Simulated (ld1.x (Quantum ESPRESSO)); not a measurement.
**A PAW potential for Pd, from input to tests**

Do these settings give a usable potential? It is generated, then checked for transferability, scattering, ghosts and hardness.

The numbers are computed with ld1.x (Quantum ESPRESSO) 7.5 (PBE, scalar-relativistic, spin-unpolarised reference atom).

### Step 1. The atom and the settings

The settings as typed:

| Property | Result |
| --- | --- |
| element | palladium (Pd, Z = 46) |
| type | PAW |
| frozen core | [Ar] 3d10 |
| valence charge | 18 |
| reference configuration | 4s2 4p6 4d10 5s0 5p0 |
| partial waves | 4s (bound): rcut 1.75, rcutus 1.85 bohr; 5s (bound, empty): rcut 1.75, rcutus 1.85 bohr; 4p (bound): rcut 1.40, rcutus 1.60 bohr; 5p (bound, empty): rcut 1.40, rcutus 1.60 bohr; 4d (bound): rcut 1.70, rcutus 1.90 bohr; 4d channel at 0.45 Ry: rcut 1.70, rcutus 1.90 bohr |
| local potential | all-electron potential smoothed inside 1.25 bohr (lloc = -1) |
| core correction | Bessel-smoothed model core, default radius (core density twice the valence density) |
| augmentation charge | BESSEL, radius 1.40 bohr |

An earlier all-electron run gives the scale for the radii.

All-electron outer shells of the reference configuration (PBE, scalar-relativistic, ld1.x):

```tsv
shell	level (eV)	outermost node (bohr)	outermost maximum (bohr)
3p	-516.07	0.15	0.34
3d	-325.51	–	0.28
4s	-85.33	0.45	0.85
4p	-51.20	0.46	0.91
4d	-4.05	0.45	1.10
5s	-3.32	1.15	2.67
5p	-0.31	1.32	4.52
```

### Step 2. Generation

Input file Pd.in:

```
 &input
   title='Pd', zed=46., rel=1, dft='PBE', iswitch=3,
   config='[Kr] 4d10 5s0 5p0',
   nld=3, rlderiv=2.05, eminld=-8.0, emaxld=5.0, deld=0.04
 /
 &inputp
   pseudotype=3, lpaw=.true., tm=.true., lloc=-1, rcloc=1.25,
   nlcc=.true., new_core_ps=.true.,
   which_augfun='BESSEL', rmatch_augfun=1.40,
   file_pseudopw='Pd.UPF', file_wfcaegen='ae.wfc', file_wfcncgen='nc.wfc', file_beta='beta', file_chi='chi', file_wfcusgen='us.wfc'
 /
6
4S  1  0   2.00   0.00  1.75  1.85  0.0
5S  2  0   0.00   0.00  1.75  1.85  0.0
4P  2  1   6.00   0.00  1.40  1.60  0.0
5P  3  1   0.00   0.00  1.40  1.60  0.0
4D  3  2  10.00   0.00  1.70  1.90  0.0
4D  3  2   0.00   0.45  1.70  1.90  0.0
 &test
   configts(1)='4s2 4p6 4d10 5s0 5p0'
 /
```

On the command line:

```sh
$ ld1.x < Pd.in > Pd.out
```

The output, Pd.out (without the banner and most projector matrices):

```text
     Program LD1 v.7.5
     --------------------------- All-electron run ----------------------------

     Pd
     scalar relativistic calculation

     atomic number is 46.00
     dft =PBE   lsd =0 sic =0 latt =0  beta=0.20 tr2=1.0E-14
     Exchange-correlation= PBE
                           (   1   4   3   4   0   0   0)
     mesh =1235 r(mesh) =  99.12271 a.u. xmin = -7.00 dx = 0.01250
     1 Ry =  13.60569312 eV, c = 137.03599908

     n l     nl                  e(Ry)          e(Ha)          e(eV)
     1 0     1S 1( 2.00)     -1776.1962      -888.0981    -24166.3802
     2 0     2S 1( 2.00)      -259.3229      -129.6615     -3528.2678
     2 1     2P 1( 6.00)      -232.4914      -116.2457     -3163.2072
     3 0     3S 1( 2.00)       -46.7496       -23.3748      -636.0611
     3 1     3P 1( 6.00)       -37.9302       -18.9651      -516.0664
     4 0     4S 1( 2.00)        -6.2717        -3.1359       -85.3312
     4 1     4P 1( 6.00)        -3.7630        -1.8815       -51.1986
     3 2     3D 1(10.00)       -23.9242       -11.9621      -325.5048
     4 2     4D 1(10.00)        -0.2975        -0.1487        -4.0476
     5 0     5S 1( 0.00)        -0.2441        -0.1221        -3.3218
     5 1     5P 1( 0.00)        -0.0230        -0.0115        -0.3132

     final scf error:  7.7E-16 reached in  27 iterations

     Etot =  -10091.788518 Ry,   -5045.894259 Ha, -137305.777636 eV

     Ekin =   10467.765978 Ry,    5233.882989 Ha,  142421.211579 eV
     Encl =  -24386.667587 Ry,  -12193.333794 Ha, -331797.515482 eV
     Eh   =    4114.946448 Ry,    2057.473224 Ha,   55986.698584 eV
     Exc  =    -287.833356 Ry,    -143.916678 Ha,   -3916.172318 eV

     normalization and overlap integrals

     s(1S/1S) =  1.000000  <r> =   0.0319  <r2> =    0.0014  r(max) =   0.0207
     s(2S/2S) =  1.000000  <r> =   0.1383  <r2> =    0.0226  r(max) =   0.1175
     s(2P/2P) =  1.000000  <r> =   0.1206  <r2> =    0.0178  r(max) =   0.0938
     s(3S/3S) =  1.000000  <r> =   0.3793  <r2> =    0.1646  r(max) =   0.3401
     s(3P/3P) =  1.000000  <r> =   0.3787  <r2> =    0.1666  r(max) =   0.3358
     s(4S/4S) =  1.000000  <r> =   0.9469  <r2> =    1.0171  r(max) =   0.8469
     s(4P/4P) =  1.000000  <r> =   1.0444  <r2> =    1.2533  r(max) =   0.9129
     s(3D/3D) =  1.000000  <r> =   0.3576  <r2> =    0.1526  r(max) =   0.2819
     s(4D/4D) =  1.000000  <r> =   1.5904  <r2> =    3.2563  r(max) =   1.1012
     s(5S/5S) =  1.000000  <r> =   3.4552  <r2> =   14.0373  r(max) =   2.6748
     s(5P/5P) =  1.000000  <r> =   6.4137  <r2> =   52.0723  r(max) =   4.5216

     ------------------------ End of All-electron run ------------------------

     --------------------- Generating PAW atomic setup --------------------

      Generating local potential from pseudized AE potential:
      Matching radius rcloc =   1.2500

      Local pseudo, rcloc= 1.248 Estimated cut-off energy=    16.37 Ry

      Computing core charge for nlcc:

       r > 0.61 : true rho core
      Core charge pseudized with two Bessel functions
      Integrated core pseudo-charge :  17.07
      Wfc-us  4S rcutus= 1.861  Estimated cut-off energy=    16.62 Ry
      Wfc-us  5S rcutus= 1.861  Estimated cut-off energy=    33.83 Ry
      Wfc-us  4P rcutus= 1.602  Estimated cut-off energy=    32.98 Ry
      Wfc-us  5P rcutus= 1.602  Estimated cut-off energy=    59.84 Ry
      Wfc-us  4D rcutus= 1.909  Estimated cut-off energy=    31.87 Ry
      Wfc-us  4D rcutus= 1.909  Estimated cut-off energy=    38.24 Ry

     Required augmentation: BESSEL   radius:    1.400000
     Suggested rho cutoff for augmentation:  49.66 Ry

     Estimated PAW energy = -511.760592 Ryd

     The PAW screened D coefficients
     5.70015     7.26059     0.00000     0.00000     0.00000     0.00000
     7.26059     5.28198     0.00000     0.00000     0.00000     0.00000
     0.00000     0.00000     1.84917     0.76615     0.00000     0.00000
     0.00000     0.00000     0.76615     0.15505     0.00000     0.00000
     0.00000     0.00000     0.00000     0.00000    -0.19791    -0.06533
     0.00000     0.00000     0.00000     0.00000    -0.06533     0.00038

     The PAW descreened D coefficients (US)
     7.52686     1.25200     0.00000     0.00000     0.00000     0.00000
     1.25200     0.06761     0.00000     0.00000     0.00000     0.00000
     0.00000     0.00000     3.40139    -0.02528     0.00000     0.00000
     0.00000     0.00000    -0.02528    -0.13489     0.00000     0.00000
     0.00000     0.00000     0.00000     0.00000     4.44249     2.99365
     0.00000     0.00000     0.00000     0.00000     2.99365     2.01804

     ------------------- End of pseudopotential generation -------------------

     [... the all-electron block is printed once more ...]


     Computing logarithmic derivative in   2.04445
     Computing logarithmic derivative in   2.04445
     Computing the partial wave expansion
     R is outside the sphere for l=    0 j= 0.00
     R is outside the sphere for l=    0 j= 0.00
     R is outside the sphere for l=    1 j= 0.00
     R is outside the sphere for l=    1 j= 0.00
     R is outside the sphere for l=    2 j= 0.00
     R is outside the sphere for l=    2 j= 0.00

     ---------------------- Testing the pseudopotential ----------------------

     Pd
     scalar relativistic calculation

     atomic number is 46.00   valence charge is 18.00
     dft = SLA  PW   PBX  PBC   lsd =0 sic =0 latt =0  beta=0.20 tr2=1.0E-14
     mesh =1235 r(mesh) =  99.12271 xmin = -7.00 dx = 0.01250

     n l     nl             e AE (Ry)        e PS (Ry)    De AE-PS (Ry)
     1 0     4S   1( 2.00)       -6.27173       -6.27173        0.00000
     2 1     4P   1( 6.00)       -3.76303       -3.76303        0.00000
     3 2     4D   1(10.00)       -0.29749       -0.29749        0.00000
     2 0     5S   1( 0.00)       -0.24415       -0.24415        0.00001
     3 1     5P   1( 0.00)       -0.02302       -0.02305        0.00003

     eps = 1.2E-15  iter =  8

     Etot =  -10091.788518 Ry,   -5045.894259 Ha, -137305.777636 eV
     Etotps =  -511.760551 Ry,    -255.880275 Ha,   -6962.857004 eV

     Ekin =     344.630641 Ry,     172.315320 Ha,    4688.938741 eV
     Encl =    -794.698577 Ry,    -397.349288 Ha,  -10812.424958 eV
     Ehrt =     226.140766 Ry,     113.070383 Ha,    3076.801862 eV
     Ecxc =    -287.833381 Ry,    -143.916690 Ha,   -3916.172649 eV
     (Ecc =     -78.883096 Ry,     -39.441548 Ha,   -1073.259190 eV)

     ---------------------- End of pseudopotential test ----------------------
```

Wall time 2.4 s (1 thread of Neoverse-V1, shared host). This counts the later configuration tests of the new file too.

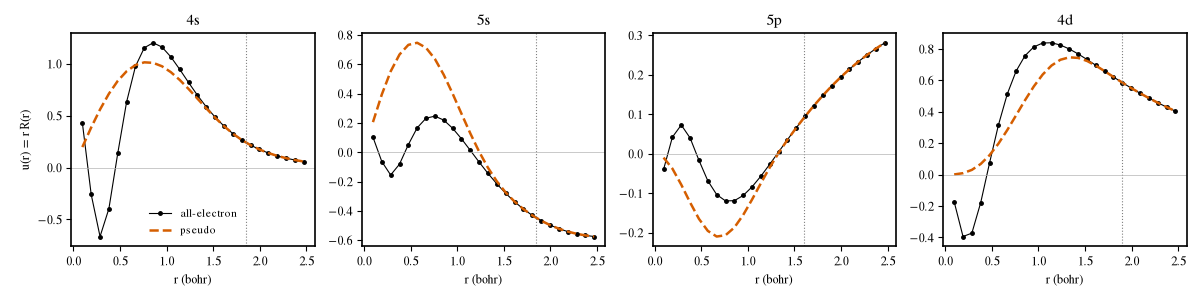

All-electron and pseudo partial waves (4s, 5s, 5p, 4d), with the matching radii dotted. The curves join 26 sampled radii, too few to resolve the innermost nodes.

### Step 3. Configuration tests

Input file Pd.test.in:

```
 &input
   title='Pd', zed=46., rel=1, dft='PBE', iswitch=2,
   config='[Kr] 4d10 5s0 5p0'
 /
 &test
   file_pseudo='Pd.UPF', nconf=8,
   configts(1)='4s2 4p6 4d10 5s0 5p0',
   configts(2)='4s2 4p6 4d9 5s0 5p0',
   configts(3)='4s2 4p6 4d8 5s0 5p0',
   configts(4)='4s2 4p6 4d7 5s0 5p0',
   configts(5)='4s2 4p6 4d9 5s0 5p1',
   configts(6)='4s1 4p6 4d10 5s0 5p0',
   configts(7)='4s2 4p6 4d9 5s1 5p0',
   configts(8)='4s2 4p6 4d8 5s1 5p0'
 /
```

On the command line:

```sh
$ ld1.x < Pd.test.in > Pd.test.out
```

Pd.test.out, the pseudopotential blocks, each with the warnings that came before it:

```text
     ---------------------- Testing the pseudopotential ----------------------

     Pd
     scalar relativistic calculation

     atomic number is 46.00   valence charge is 18.00
     dft =SLA  PW   PBX  PBC   lsd =0 sic =0 latt =0  beta=0.20 tr2=1.0E-14
     mesh =1235 r(mesh) =  99.12271 xmin = -7.00 dx = 0.01250

     n l     nl             e AE (Ry)        e PS (Ry)    De AE-PS (Ry)
     1 0     4S   1( 2.00)       -6.27173       -6.27173        0.00000
     2 1     4P   1( 6.00)       -3.76303       -3.76303        0.00000
     3 2     4D   1(10.00)       -0.29749       -0.29749        0.00000
     2 0     5S   1( 0.00)       -0.24415       -0.24415        0.00001
     3 1     5P   1( 0.00)       -0.02302       -0.02305        0.00003

     eps = 1.2E-15  iter =  8

     Etot =  -10091.788518 Ry,   -5045.894259 Ha, -137305.777636 eV
     Etotps =  -511.760551 Ry,    -255.880275 Ha,   -6962.857004 eV

     Ekin =     344.630641 Ry,     172.315320 Ha,    4688.938741 eV
     Encl =    -794.698577 Ry,    -397.349288 Ha,  -10812.424958 eV
     Ehrt =     226.140766 Ry,     113.070383 Ha,    3076.801862 eV
     Ecxc =    -287.833381 Ry,    -143.916690 Ha,   -3916.172649 eV
     (Ecc =     -78.883096 Ry,     -39.441548 Ha,   -1073.259190 eV)

     ---------------------- End of pseudopotential test ----------------------

     ---------------------- Testing the pseudopotential ----------------------

     Pd
     [...]
     n l     nl             e AE (Ry)        e PS (Ry)    De AE-PS (Ry)
     1 0     4S   1( 2.00)       -7.10592       -7.10575       -0.00017
     2 1     4P   1( 6.00)       -4.59111       -4.59102       -0.00008
     3 2     4D   1( 9.00)       -1.07411       -1.07408       -0.00003
     2 0     5S   1( 0.00)       -0.81158       -0.81165        0.00008
     3 1     5P   1( 0.00)       -0.45944       -0.45945        0.00001

     eps = 1.0E-15  iter = 17

     Etot =  -10091.118567 Ry,   -5045.559283 Ha, -137296.662487 eV
     Etotps =  -511.090609 Ry,    -255.545305 Ha,   -6953.741987 eV
     dEtot_ae =       0.669951 Ry
     dEtot_ps =       0.669941 Ry,   Delta E=       0.000010 Ry

     [...]
     ---------------------- End of pseudopotential test ----------------------

     ---------------------- Testing the pseudopotential ----------------------

     Pd
     [...]
     n l     nl             e AE (Ry)        e PS (Ry)    De AE-PS (Ry)
     1 0     4S   1( 2.00)       -8.12019       -8.11934       -0.00085
     2 1     4P   1( 6.00)       -5.59285       -5.59239       -0.00047
     3 2     4D   1( 8.00)       -2.00839       -2.00820       -0.00019
     2 0     5S   1( 0.00)       -1.48819       -1.48865        0.00047
     3 1     5P   1( 0.00)       -1.03472       -1.03479        0.00007

     eps = 4.8E-15  iter = 14

     Etot =  -10089.588436 Ry,   -5044.794218 Ha, -137275.843995 eV
     Etotps =  -509.560478 Ry,    -254.780239 Ha,   -6932.923485 eV
     dEtot_ae =       2.200082 Ry
     dEtot_ps =       2.200073 Ry,   Delta E=       0.000009 Ry

     [...]
     ---------------------- End of pseudopotential test ----------------------

     ---------------------- Testing the pseudopotential ----------------------

     Pd
     [...]
     n l     nl             e AE (Ry)        e PS (Ry)    De AE-PS (Ry)
     1 0     4S   1( 2.00)       -9.26640       -9.26415       -0.00226
     2 1     4P   1( 6.00)       -6.72078       -6.71946       -0.00132
     3 2     4D   1( 7.00)       -3.06040       -3.05975       -0.00065
     2 0     5S   1( 0.00)       -2.24747       -2.24912        0.00165
     3 1     5P   1( 0.00)       -1.70442       -1.70464        0.00022

     eps = 2.0E-15  iter = 12

     Etot =  -10087.063043 Ry,   -5043.531521 Ha, -137241.484272 eV
     Etotps =  -507.035224 Ry,    -253.517612 Ha,   -6898.565666 eV
     dEtot_ae =       4.725475 Ry
     dEtot_ps =       4.725326 Ry,   Delta E=       0.000149 Ry

     [...]
     ---------------------- End of pseudopotential test ----------------------

     ---------------------- Testing the pseudopotential ----------------------

     Pd
     [...]
     n l     nl             e AE (Ry)        e PS (Ry)    De AE-PS (Ry)
     1 0     4S   1( 2.00)       -6.65908       -6.65876       -0.00032
     2 1     4P   1( 6.00)       -4.14307       -4.14290       -0.00018
     3 2     4D   1( 9.00)       -0.62724       -0.62719       -0.00005
     2 0     5S   1( 0.00)       -0.41275       -0.41277        0.00002
     3 1     5P   1( 1.00)       -0.12492       -0.12492        0.00001

     eps = 6.0E-15  iter = 17

     Etot =  -10091.403492 Ry,   -5045.701746 Ha, -137300.539090 eV
     Etotps =  -511.375602 Ry,    -255.687801 Ha,   -6957.619513 eV
     dEtot_ae =       0.385026 Ry
     dEtot_ps =       0.384949 Ry,   Delta E=       0.000077 Ry

     [...]
     ---------------------- End of pseudopotential test ----------------------

     BEWARE! Errors in PS-KS equations
     Warning: n=1, l=0 expected 0 nodes, found 1
     Warning: n=2, l=1 expected 0 nodes, found 1
     Warning: n=3, l=2 expected 0 nodes, found 1
     ---------------------- Testing the pseudopotential ----------------------

     Pd
     [...]
     n l     nl             e AE (Ry)        e PS (Ry)    De AE-PS (Ry)
     1 0     4S   1( 1.00)       -7.23603       -7.23603        0.00000
     2 1     4P   1( 6.00)       -4.70517       -5.84012        1.13494  !
     3 2     4D   1(10.00)       -1.14341       -2.17601        1.03260  !
     2 0     5S   1( 0.00)       -0.81761       -1.06290        0.24528  !
     3 1     5P   1( 0.00)       -0.46027       -0.41587       -0.04440  !

     eps = 6.9E-15  iter = 23

     Etot =  -10085.058427 Ry,   -5042.529214 Ha, -137214.210087 eV
     Etotps =  -504.462025 Ry,    -252.231012 Ha,   -6863.555498 eV
     dEtot_ae =       6.730091 Ry
     dEtot_ps =       7.298526 Ry,   Delta E=      -0.568435 Ry

     [...]
     ---------------------- End of pseudopotential test ----------------------

     ---------------------- Testing the pseudopotential ----------------------

     Pd
     [...]
     n l     nl             e AE (Ry)        e PS (Ry)    De AE-PS (Ry)
     1 0     4S   1( 2.00)       -6.52055       -6.52020       -0.00035
     2 1     4P   1( 6.00)       -4.00332       -4.00227       -0.00106
     3 2     4D   1( 9.00)       -0.49149       -0.49080       -0.00069
     2 0     5S   1( 1.00)       -0.32005       -0.32053        0.00049
     3 1     5P   1( 0.00)       -0.05823       -0.05803       -0.00020

     eps = 8.8E-15  iter = 13

     Etot =  -10091.678207 Ry,   -5045.839103 Ha, -137304.276774 eV
     Etotps =  -511.650718 Ry,    -255.825359 Ha,   -6961.362661 eV
     dEtot_ae =       0.110311 Ry
     dEtot_ps =       0.109832 Ry,   Delta E=       0.000479 Ry

     [...]
     ---------------------- End of pseudopotential test ----------------------

     ---------------------- Testing the pseudopotential ----------------------

     Pd
     [...]
     n l     nl             e AE (Ry)        e PS (Ry)    De AE-PS (Ry)
     1 0     4S   1( 2.00)       -7.41999       -7.41839       -0.00160
     2 1     4P   1( 6.00)       -4.89225       -4.88915       -0.00310
     3 2     4D   1( 8.00)       -1.32086       -1.31871       -0.00214
     2 0     5S   1( 1.00)       -0.91525       -0.91749        0.00225
     3 1     5P   1( 0.00)       -0.53025       -0.52953       -0.00072

     eps = 7.3E-15  iter = 12

     Etot =  -10090.785992 Ry,   -5045.392996 Ha, -137292.137578 eV
     Etotps =  -510.759802 Ry,    -255.379901 Ha,   -6949.241124 eV
     dEtot_ae =       1.002526 Ry
     dEtot_ps =       1.000749 Ry,   Delta E=       0.001777 Ry

     [...]
     ---------------------- End of pseudopotential test ----------------------
```

1 test gave no usable energy difference (4s1 4p6 4d10 5s0 5p0).

Excitation and ionisation energies from 4s2 4p6 4d10 5s0 5p0, with the error of the potential.

```csv
valence configuration,charge,ΔE all-electron (eV),error AE − PS (meV)
4s2 4p6 4d9 5s0 5p0,+1,9.115,+0.1
4s2 4p6 4d8 5s0 5p0,+2,29.934,+0.1
4s2 4p6 4d7 5s0 5p0,+3,64.293,+2.0
4s2 4p6 4d9 5s0 5p1,0,5.239,+1.0
4s2 4p6 4d9 5s1 5p0,0,1.501,+6.5
4s2 4p6 4d8 5s1 5p0,+1,13.640,+24
```

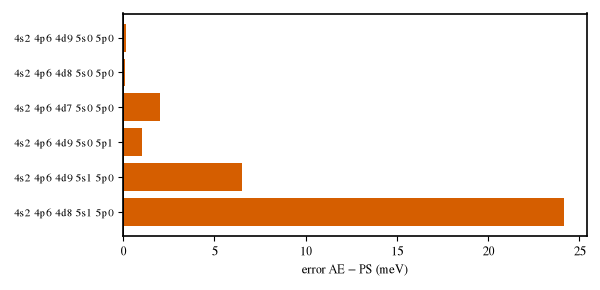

Error of the potential in each test configuration.

### Step 4. Scattering by logarithmic derivatives

Taken from the files of the generation run. The phase is arctan(r·u′/u) with u = r·R, unwrapped, with energies in Ry. A pole is an energy at which the radial function vanishes at the test radius. The pseudo phase is shifted by a multiple of π to meet the all-electron one at the reference energy. Levels narrower than the energy grid can be missing from the poles. Left out: s, p, where the overlap operator is not positive , so their phases aren't trusted. The last column is the largest difference on the grid between −1 and +1 Ry.

| channel | radius (bohr) | reference (Ry) | poles AE | poles PS | window around the reference with phases within 0.05 rad (Ry) | largest difference near zero (rad) |
| --- | --- | --- | --- | --- | --- | --- |
| d | 2.04 | -0.30 | 0.60 | 0.60 | the whole range | 0.000 |

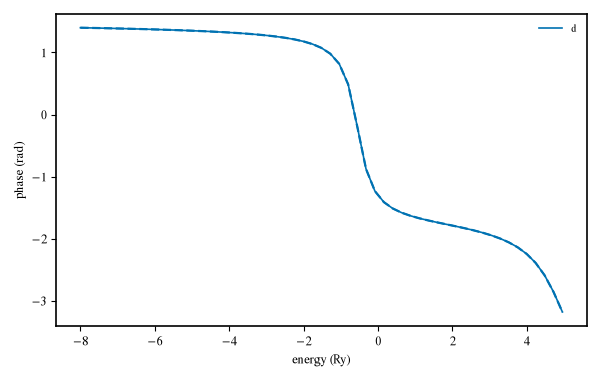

Phases by channel: all-electron solid, pseudo dashed.

### Step 5. Cutoff and ghost test in a Bessel basis

This step uses the generator's waves and projectors in a separate script. Basis: spherical Bessel functions vanishing at 20 bohr, q² up to the cutoff; potential fixed at the reference.

No cutoffs are read. The overlap operator is not positive in s, p (lowest eigenvalue -0.053), so the test is not defined there. The ghost test is not conclusive.

### Step 6. Summary of results

```
                                                quantity                                               value
                                                 cutoffs                                      not determined
                                            bound ghosts                                      not determined
                            largest test error (AE − PS)  +24 meV, for 4s2 4p6 4d8 5s1 5p0 (1 test unsolved)
largest phase difference near zero energy, channels read                                           0.000 rad
         lowest eigenvalue of the overlap (Bessel basis)                                          -0.053 (p)
```

In words: The overlap operator is not positive definite in s, p, so a plane-wave run would break down once the basis is large enough. By total energies transferability is good where solved: the largest error is 24 meV on 13.6 eV, for 4s2 4p6 4d8 5s1 5p0. Of the tests 1 gave no usable energy difference, which is a warning in itself. No cutoffs are read. Ghosts could not be judged. Near zero energy the phases of the channels with partial waves that could be evaluated agree within 0.001 rad.
